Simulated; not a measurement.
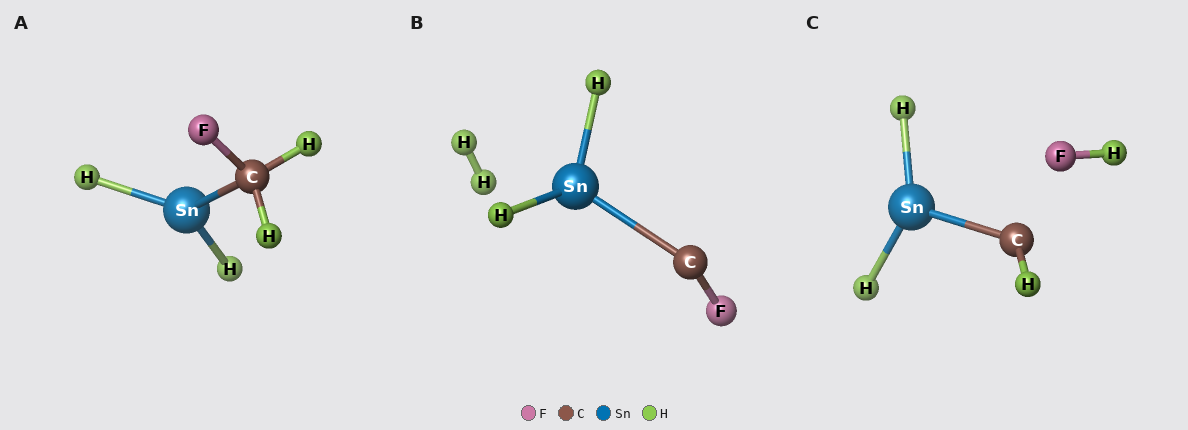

3 stationary structures of one formula. Charge +1, singlet. Geometries: PBE-D4/def2-SVP. Electronic energies: PBE-D4/def2-SVP, without zero-point energy. No frequency run is at hand to confirm each as a minimum. Each is one conformer, not always the lowest.

Question: Which is lowest in energy, and by how much?

Answer: A is lowest; C lies 2.942 eV above it (C1), B lies 3.664 eV above it.

Cost: 3 timed runs behind this (inputs of 7 atoms) took 27 to 76 s of wall time each, on 2 threads of Arm Neoverse N1. The hosts were shared, and the program was a development build.
